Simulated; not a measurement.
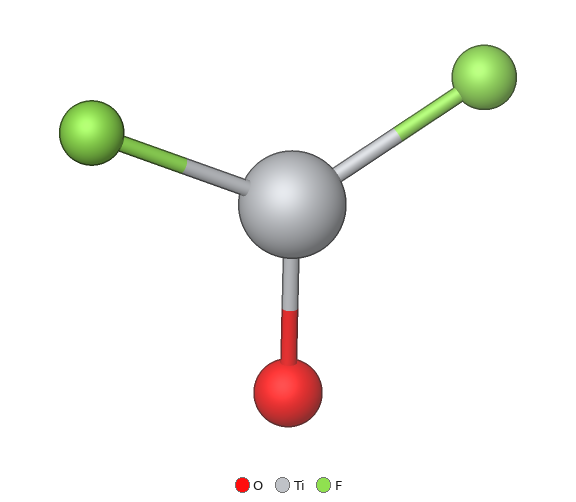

The species is neutral and a spin singlet. The computed structure is the end point of a PBE0-D4/def2-TZVP optimisation. No frequency run is at hand to confirm it as a minimum. Method: RKS PBE0-D4/def2-TZVPP.

What does the calculation give?

The species is TiOF₂.
- HOMO energy (Kohn–Sham orbital): −9.83 eV
- LUMO energy (Kohn–Sham orbital): −3.56 eV
- HOMO–LUMO gap: 6.27 eV

The PBE0-D4/def2-TZVPP run behind this (4 atoms in its input) took 2.9 s (wall time) on 2 threads of Arm Neoverse V1. The host was shared, and the program was a development build.
